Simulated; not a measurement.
# CH₆FNOSn (SMILES C[O][SnH]([NH2])[F]): what the fields show

Input file:

```
crystal:
  periodic: [false, false, false]
  atoms:
    - {symbol: C, position_ang: [-1.083937, -0.668735, -1.272317]}
    - {symbol: O, position_ang: [-0.874122, -1.051141, 0.067397]}
    - {symbol: Sn, position_ang: [0.112888, 0.097237, 1.297405]}
    - {symbol: N, position_ang: [1.909667, 0.644898, 0.595708]}
    - {symbol: F, position_ang: [-0.815337, 1.778433, 1.357845]}
    - {symbol: H, position_ang: [-1.814692, 0.143843, -1.354519]}
    - {symbol: H, position_ang: [-1.472444, -1.534325, -1.815428]}
    - {symbol: H, position_ang: [-0.159285, -0.347544, -1.770665]}
    - {symbol: H, position_ang: [0.051850, -0.638438, 2.816000]}
    - {symbol: H, position_ang: [2.335771, -0.025042, -0.031465]}
    - {symbol: H, position_ang: [1.875042, 1.543614, 0.130639]}
basis:
  gaussian: {orbitals: def2-TZVPP}
hamiltonian: {xc: pbe0, dispersion: d4}
output: {orbitals: {seedname: orbitals}}
```

Launched as:

```sh
dft run in.yaml --threads 4 --pin off --events-out ev --progress --plain --max-ram 10444MiB
```

Geometry: PBE0-D4/def2-TZVP; core potentials replace the inner electrons of Sn.

The calculation used RKS PBE0-D4/def2-TZVPP.

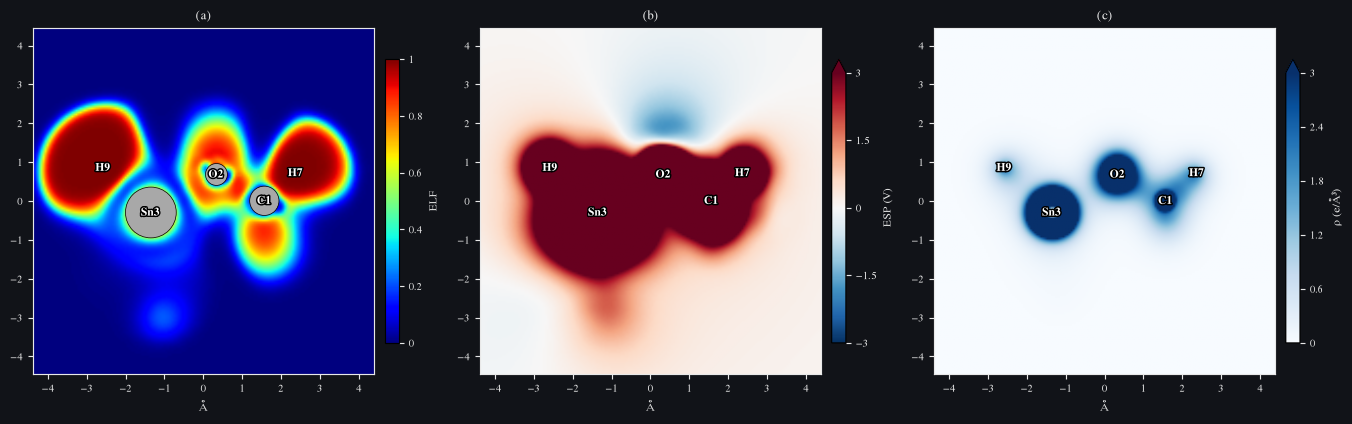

Figure 1. (a) ELF; (b) molecular electrostatic potential; (c) electron density on the plane of atoms O2, Sn3 and H9. Grey discs cover the atomic cores in the ELF map.

Question: Read the bonding off the picture.

Answer: The plane passes through C, O, Sn and H nuclei. C–O (1.41 Å): ρ at the midpoint is about 2 e/Å³, with its minimum of 1.8 e/Å³ about 0.5 Å from C; the ELF peaks at about 0.90 between the atoms (a shared but strongly polarised pair). Sn–O (1.95 Å): the density is about 0.86 e/Å³ at the midpoint; the ELF peaks at about 0.80 in the valence shell of O, 0.6 Å from its nucleus, and drops to about 0.15 between the two atoms. C–H (1.09 Å): ρ is about 2 e/Å³ halfway; the ELF climbs to about 1 towards the hydrogen, as it does in any bond to H (an ordinary covalent bond to hydrogen). Sn–H (1.69 Å): the density is about 1.2 e/Å³ at the midpoint; the ELF climbs to about 1 towards the hydrogen. The ELF also peaks beside O2, away from the bonds: lone-pair regions. In this plane, outside the dense part of the molecule, the potential is most negative (−1.8 V) near O2.

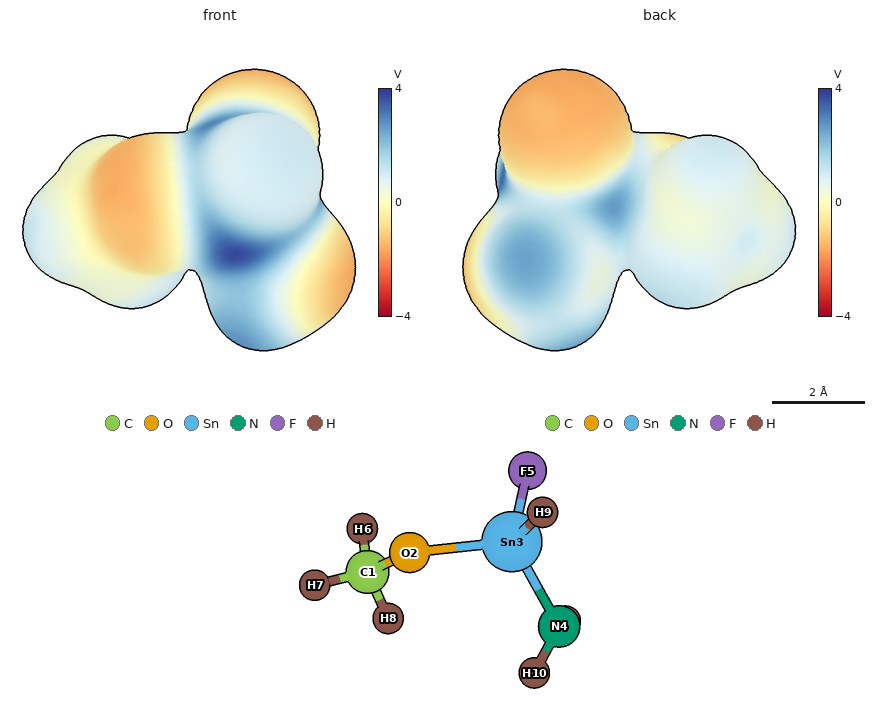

Figure 2. The electrostatic potential painted on the density surface at 0.004 e/bohr³, seen from the front and from behind; the colour scale runs from red (negative) to blue (positive). The bare structure is drawn below in the same view.

Question: Which sites attract a positive test charge, and which a negative one?

Answer: A positive charge is drawn to the negative regions and a negative charge to the positive ones. The most negative region (about −1.6 V) lies over O2 and F5, the most positive (about +3.4 V) over Sn3.

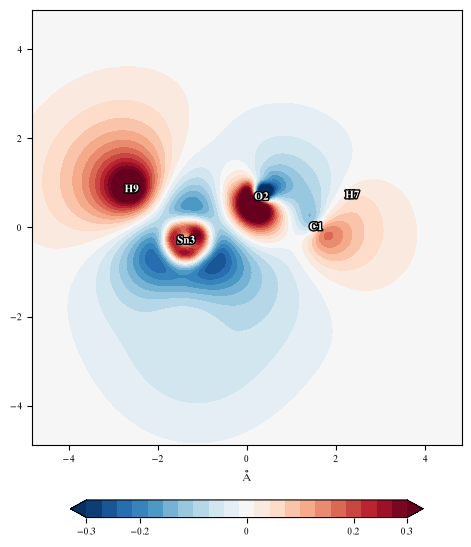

Figure 3. The LUMO on the plane of atoms O2, Sn3 and H9 (values in Å⁻³ᐟ²; the overall sign is arbitrary).

Question: Where does this orbital lie, and at what energy?

Answer: It lies mainly on Sn3 (about 40 %), H9 (about 15 %), N4 (about 15 %), O2 (about 10 %) and F5 (about 5 %). Its energy is −0.77 eV.

Timing: the PBE0-D4/def2-TZVPP single point behind this (11 atoms in its input) took 1.8 s (wall time) on 4 threads of Intel Xeon 6975P-C. The host was shared with other jobs. The program was a development build.
